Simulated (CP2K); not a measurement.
# The C K edge of diethyl ether in the gas phase

Diethyl ether (C₄H₁₀O) as a free molecule: its C 1s excitations, computed by linear-response time-dependent DFT in CP2K (PBE with 45 % exact exchange, aug-cc-pVDZ basis) at a relaxed geometry; the core level is corrected by the GW2X method. Each line is drawn as a Gaussian of 0.5 eV full width. Dashed lines mark the ionisation thresholds.

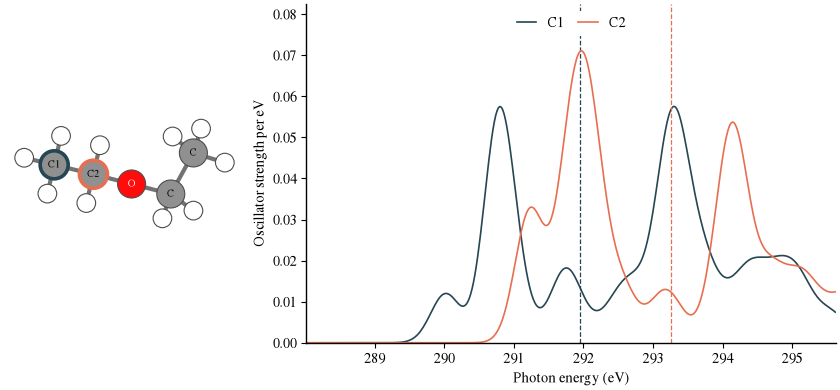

The first maxima lie at 290.0 eV, a weak one, for C1 (bonded to C and three H) and 291.3 eV for C2 (bonded to C, O and two H). The level of C2 is the deepest: its ionisation energy, 293.3 eV, exceeds that of C1 by 1.3 eV. C1 and C2 stand for several atoms each with the same bonds; the curves are for one atom. C 1s lines computed in this way lie anywhere from about right to 2.5 eV too high, depending on the molecule; vibrations are left out. Past the threshold the finite basis replaces the continuum by separate lines, which shouldn't be read one by one.

Measured cost: 35 s on 2 threads of Arm Neoverse V1, shared host (CP2K, core-level spectrum, PBEh(45%), all-electron, C4H10O, 15 atoms, basis aug-cc-pVDZ).
